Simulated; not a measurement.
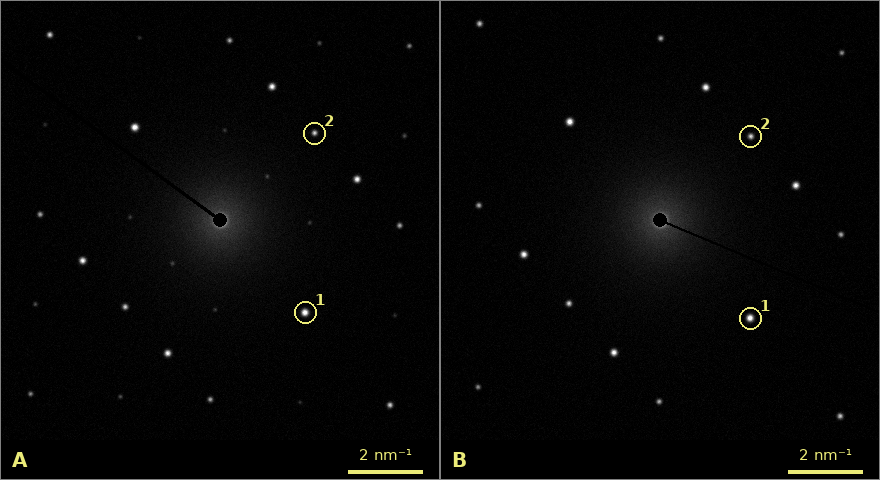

Kinematic electron diffraction patterns (200 kV, B = 0.5 Å², same scale) along [100] of the run's own cell, for the start and the end of one relaxation of YSb3 with the program, DFT PBE, scalar-relativistic, plane waves, PAW. k mesh 6×6×8. The start is a generated model structure, and the relaxation ends in the nearest stationary point of its symmetry, not necessarily the ground state. Spot 1 is 0 0 -2 and spot 2 is 0 2 0 in both.

Start structure:

```
CELL_PARAMETERS angstrom
6.85374 0.00000 0.00000
-3.42687 5.93551 0.00000
0.00000 0.00000 5.50118
ATOMIC_POSITIONS crystal
Y 0.33333 0.66667 0.25000
Y 0.66667 0.33333 0.75000
Sb 0.83300 0.66600 0.25000
Sb 0.16700 0.83300 0.75000
Sb 0.33400 0.16700 0.25000
Sb 0.16700 0.33400 0.75000
Sb 0.83300 0.16700 0.25000
Sb 0.66600 0.83300 0.75000
```

Which pattern belongs to the start structure, and which to the relaxed one?

B is the start: its cell gives d(1) = 2.751 Å, d(2) = 2.968 Å and an angle of 90.0°. A is the relaxed structure, with d(1) = 2.915 Å (+6.0 %), d(2) = 2.851 Å (-3.9 %) and 90.0°.

What did the relaxation do to the structure and the energy?

The volume changed by -2.2 % to 27.35 Å³ an atom; with the mean shift removed, the atoms moved by up to 0.09 Å relative to the cell; the space group stayed P6_3/mmc (No. 194); the free energy fell by 63 meV an atom. Relaxed cell: a = 6.583 Å, b = 6.583 Å, c = 5.830 Å, α = 90.00°, β = 90.00°, γ = 120.00°.

Timing: the PBE cell relaxation behind this (8 atoms in its input) took 3.9 min of wall time on one thread of Arm Neoverse V1, with a peak memory of 0.71 GiB. The command was `dft run input.yaml --threads 1 --pin off --max-ram 2560MiB --backend cpu --events-out ev --progress --plain --runs-dir out`. The host was shared, and the program was a development build.
